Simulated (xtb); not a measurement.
**CH7FSi2: geometry relaxation (part 1 of 5)**

The run: geometry relaxation of CH7FSi2. Method and program: GFN2-xTB (xtb 6.7.1 later snapshot).

The geometry comes from this level: PBE0-D4/def2-TZVP.

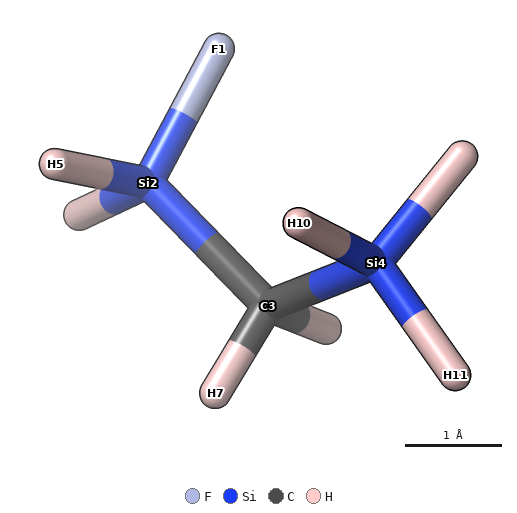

**Figure 1.** The structure as given in the input (stick view, seen at a tilt; atoms are numbered from 1 in the order of the input).

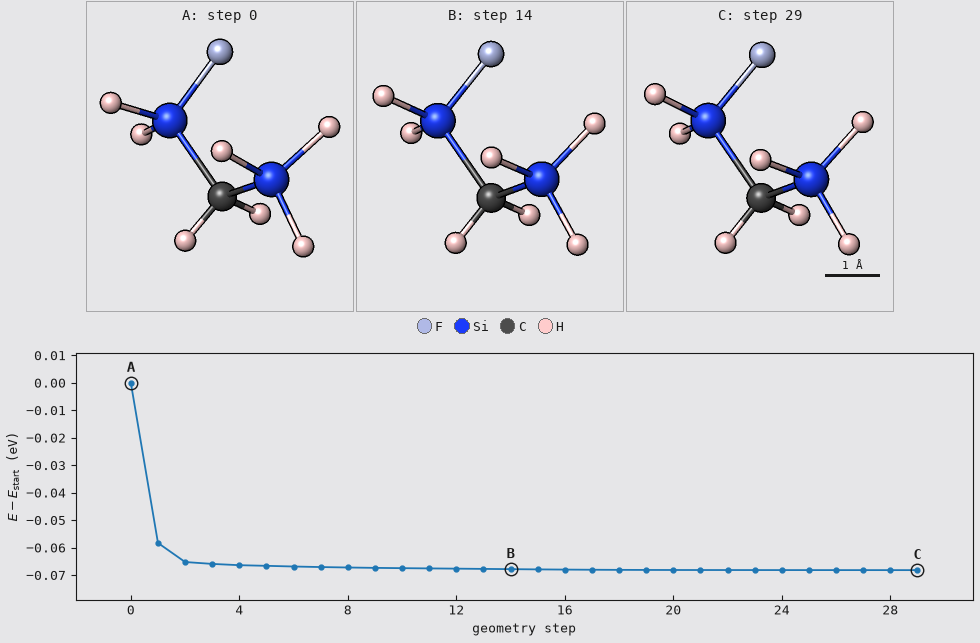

**Figure 2.** Frames of the relaxation (ball-and-stick view, seen at a tilt) above the curves, on which the letters mark them (steps are counted from 0).

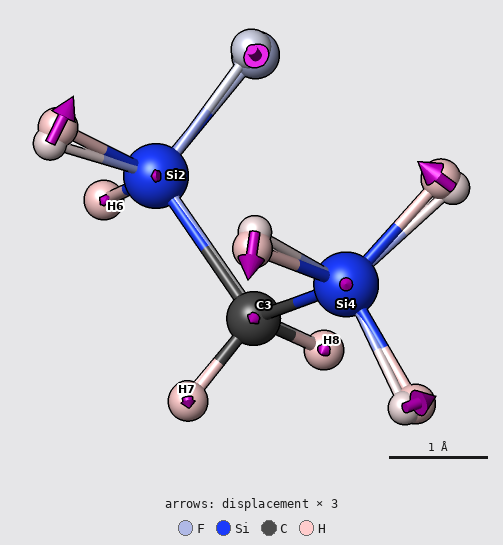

**Figure 3.** Start (faint) and end (solid) with the displacements as pink arrows, magnified 3 times (ball-and-stick view, seen at a tilt). The two geometries are laid on each other by the best rigid fit. The largest moves after the best rigid fit, 0.18 Å, are those of H5 and H10. By element the largest moves are H 0.18 Å, F 0.13 Å, C 0.04 Å, Si 0.04 Å. Distances before and after: Si2–C3 1.854 → 1.890 Å, Si2–H5 1.484 → 1.456 Å, C3–Si4 1.877 → 1.905 Å, Si4–H10 1.488 → 1.466 Å. Among the angles that change: H5–Si2–H6 110.0° → 113.2°, F1–Si2–H5 107.5° → 104.6°, F1–Si2–H6 107.1° → 104.1°. Over 29 geometry steps the energy falls by 0.068 eV. (Atoms are counted from 1 in the order of the input.)

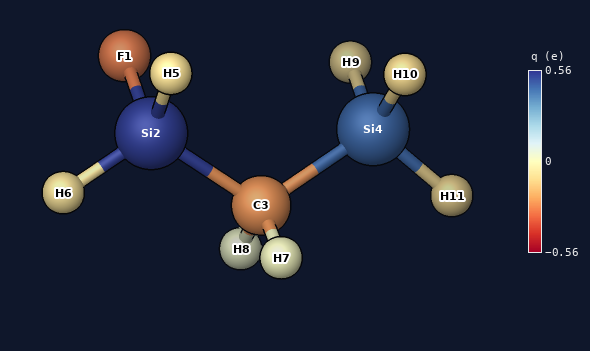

**Figure 4.** Mulliken charges, as the colour of each atom (ball-and-stick view, seen at a tilt; atoms are numbered from 1 in the order of the input). By element: F −0.29, Si +0.45 to +0.54, C −0.25 and H −0.11 to +0.02 e.

The input and output of the run follow.

Input (mol.xyz)
```
11
CH7FSi2
F     -1.629100     1.667400     0.202000
Si    -0.069200     1.498400     0.534400
C      0.349200    -0.305900     0.605500
Si    -0.157200    -1.306900    -0.899700
H      0.694000     2.172900    -0.545000
H      0.175700     2.177500     1.831400
H      1.437100    -0.385200     0.722600
H     -0.101300    -0.751100     1.498900
H     -1.636400    -1.388400    -0.995700
H      0.369900    -0.665700    -2.134100
H      0.392600    -2.686000    -0.812200
```

Launched with:
```bash
xtb mol.xyz --opt vtight --gfn 2 -c 0 > xtb.out
```

Log
```
* xtb version 6.7.1
   ID    Z sym.   atoms
    1    9 F      1
    2   14 Si     2, 4
    3    6 C      3
    4    1 H      5-11

           -------------------------------------------------
          |                Calculation Setup                |
           -------------------------------------------------

          program call               : xtb mol.xyz --opt vtight --gfn 2 -c 0
          coordinate file            : mol.xyz
          omp threads                :                     1

           -------------------------------------------------
          |                 G F N 2 - x T B                 |
           -------------------------------------------------

      * Hamiltonian:
        H0-scaling (s, p, d)           1.850000    2.230000    2.230000
        zeta-weighting                 0.500000
      * Dispersion:
        s8                             2.700000
        a1                             0.520000
        a2                             5.000000
        s9                             5.000000
      * Repulsion:
        kExp                           1.500000    1.000000
        rExp                           1.000000
      * Coulomb:
        alpha                          2.000000
        third order                    shell-resolved
        anisotropic                    true
        a3                             3.000000
        a5                             4.000000
        cn-shift                       1.200000
        cn-exp                         4.000000
        max-rad                        5.000000

          ...................................................
          :                      SETUP                      :
          :.................................................:
          :  # basis functions                  35          :
          :  # atomic orbitals                  33          :
          :  # shells                           17          :
          :  # electrons                        26          :
          :  max. iterations                   250          :
          :  Hamiltonian                  GFN2-xTB          :
          :  restarted?                      false          :
          :  GBSA solvation                  false          :
          :  PC potential                    false          :
          :  electronic temp.          300.0000000     K    :
          :  accuracy                    1.0000000          :
          :  -> integral cutoff          0.2500000E+02      :
          :  -> integral neglect         0.1000000E-07      :
          :  -> SCF convergence          0.1000000E-05 Eh   :
          :  -> wf. convergence          0.1000000E-03 e    :
          :  Broyden damping             0.4000000          :
          :  net charge                          0          :
          :  unpaired electrons                  0          :
          ...................................................

 iter      E             dE          RMSdq      gap      omega  full diag
   1    -13.9361266 -0.139361E+02  0.649E+00    6.58       0.0  T
   2    -14.0620361 -0.125910E+00  0.260E+00    5.56       1.0  T
   3    -14.0661622 -0.412607E-02  0.239E+00    5.96       1.0  T
   4    -14.0695112 -0.334903E-02  0.157E+00    5.88       1.0  T
   5    -14.0689207  0.590492E-03  0.954E-01    5.92       1.0  T
   6    -14.0699822 -0.106144E-02  0.190E-01    5.85       1.0  T
   7    -14.0699830 -0.827593E-06  0.698E-02    5.84       1.0  T
   8    -14.0699916 -0.860930E-05  0.197E-02    5.83       1.5  T
   9    -14.0699916  0.608276E-07  0.138E-02    5.83       2.2  T
  10    -14.0699920 -0.450005E-06  0.484E-03    5.83       6.2  T
  11    -14.0699920  0.741400E-08  0.257E-03    5.83      11.7  T
  12    -14.0699920 -0.192554E-07  0.735E-04    5.83      41.0  T
  13    -14.0699920 -0.203676E-08  0.123E-04    5.83     244.8  T

   *** convergence criteria satisfied after 13 iterations ***

         #    Occupation            Energy/Eh            Energy/eV
      -------------------------------------------------------------
         1        2.0000           -0.8473867             -23.0586
       ...           ...                  ...                  ...
         7        2.0000           -0.5008084             -13.6277
         8        2.0000           -0.4747388             -12.9183
         9        2.0000           -0.4382311             -11.9249
        10        2.0000           -0.4293420             -11.6830
        11        2.0000           -0.4231898             -11.5156
        12        2.0000           -0.4156152             -11.3095
        13        2.0000           -0.4018931             -10.9361 (HOMO)
        14                         -0.1876458              -5.1061 (LUMO)
        15                         -0.1819193              -4.9503
        16                         -0.1723403              -4.6896
        17                         -0.1650630              -4.4916
        18                         -0.1497394              -4.0746
       ...                                ...                  ...
        33                          0.8945942              24.3431
      -------------------------------------------------------------
                  HL-Gap            0.2142472 Eh            5.8300 eV
             Fermi-level           -0.2947694 Eh           -8.0211 eV

 SCC (total)                   0 d,  0 h,  0 min,  0.006 sec
 SCC setup                      ...        0 min,  0.000 sec (  1.088%)
 Dispersion                     ...        0 min,  0.000 sec (  0.723%)
 classical contributions        ...        0 min,  0.000 sec (  0.136%)
 integral evaluation            ...        0 min,  0.001 sec ( 12.616%)
 iterations                     ...        0 min,  0.004 sec ( 60.935%)
 molecular gradient             ...        0 min,  0.001 sec ( 23.283%)
 printout                       ...        0 min,  0.000 sec (  1.005%)

         :::::::::::::::::::::::::::::::::::::::::::::::::::::
         ::                     SUMMARY                     ::
         :::::::::::::::::::::::::::::::::::::::::::::::::::::
         :: total energy             -13.956780166525 Eh    ::
         :: gradient norm              0.039777450170 Eh/a0 ::
         :: HOMO-LUMO gap              5.829964302994 eV    ::
         ::.................................................::
         :: SCC energy               -14.069985967089 Eh    ::
         :: -> isotropic ES            0.037101938134 Eh    ::
         :: -> anisotropic ES          0.004420798929 Eh    ::
         :: -> anisotropic XC          0.004250214888 Eh    ::
         :: -> dispersion             -0.006762237622 Eh    ::
         :: repulsion energy           0.113205800565 Eh    ::
         :: add. restraining           0.000000000000 Eh    ::
         :: total charge               0.000000000000 e     ::
         :::::::::::::::::::::::::::::::::::::::::::::::::::::

      -----------------------------------------------------------
     |                   =====================                   |
     |                        A N C O P T                        |
     |                   =====================                   |
     |               Approximate Normal Coordinate               |
     |                Rational Function Optimizer                |
      -----------------------------------------------------------

          ...................................................
          :                      SETUP                      :
          :.................................................:
          :   optimization level         verytight          :
          :   max. optcycles                   220          :
          :   ANC micro-cycles                  20          :
          :   degrees of freedom                27          :
          :.................................................:
          :   RF solver                   davidson          :
          :   write xtbopt.log                true          :
          :   linear?                        false          :
          :   energy convergence         0.1000000E-06 Eh   :
          :   grad. convergence          0.2000000E-03 Eh/α :
          :   maximum RF displ.          1.0000000          :
          :   Hlow (freq-cutoff)         0.1000000E-01      :
          :   Hmax (freq-cutoff)         5.0000000          :
          :   S6 in model hess.         20.0000000          :
          ...................................................

generating ANC from exact Hessian ...
Using Lindh-Hessian (1995)
 Shifting diagonal of input Hessian by    8.6950021682375318E-003
 Lowest  eigenvalues of input Hessian
    0.000000    0.000000    0.000000    0.000000    0.000000    0.000000
    0.010000    0.011273    0.011825    0.020860    0.021231    0.022680
    0.025562    0.027225    0.029101    0.033665    0.043105    0.049804
 Highest eigenvalues
    0.552601    0.582671    0.908748    0.959862    1.028630    1.656991

........................................................................
.............................. CYCLE    1 ..............................
........................................................................

 iter      E             dE          RMSdq      gap      omega  full diag
   1    -14.0699920 -0.140700E+02  0.440E-05    5.83       0.0  T
   2    -14.0699920 -0.276579E-11  0.236E-05    5.83    1275.4  T
   3    -14.0699920 -0.419220E-12  0.236E-05    5.83    1279.0  T
     SCC iter.                  ...        0 min,  0.001 sec
     gradient                   ...        0 min,  0.001 sec
 * total energy  :   -13.9567802 Eh     change       -0.1473133E-10 Eh
   gradient norm :     0.0397774 Eh/α   predicted     0.0000000E+00 (-100.00%)
   displ. norm   :     0.1523360 α      lambda       -0.3365983E-02
   maximum displ.:     0.0858303 α      in ANC's #12, #11, #20, ...

........................................................................
.............................. CYCLE    2 ..............................
........................................................................

 iter      E             dE          RMSdq      gap      omega  full diag
   1    -14.0744416 -0.140744E+02  0.518E-01    5.74       0.0  T
   2    -14.0744690 -0.273560E-04  0.361E-01    5.73       1.0  T
   3    -14.0744702 -0.123287E-05  0.597E-02    5.73       1.0  T
   4    -14.0744750 -0.474606E-05  0.438E-02    5.72       1.0  T
   5    -14.0744761 -0.118241E-05  0.148E-02    5.73       2.0  T
   6    -14.0744762 -0.497687E-07  0.721E-03    5.73       4.2  T
   7    -14.0744762 -0.637217E-08  0.180E-03    5.73      16.8  T
   8    -14.0744762 -0.250611E-08  0.188E-03    5.73      16.1  T
   9    -14.0744762 -0.304068E-08  0.282E-04    5.73     106.9  T
  10    -14.0744762 -0.362252E-10  0.121E-04    5.73     248.9  T
     SCC iter.                  ...        0 min,  0.003 sec
     gradient                   ...        0 min,  0.001 sec
 * total energy  :   -13.9589214 Eh     change       -0.2141259E-02 Eh
   gradient norm :     0.0121593 Eh/α   predicted    -0.1722046E-02 ( -19.58%)
   displ. norm   :     0.0923359 α      lambda       -0.4714645E-03
   maximum displ.:     0.0410563 α      in ANC's #12, #11, #1, ...

........................................................................
.............................. CYCLE    3 ..............................
........................................................................
```

Time and hardware: the xtb run behind this (11 atoms in its input) took 0.16 s of wall time on one thread of Arm Neoverse V1. The host was shared with other jobs, which can slow a run.
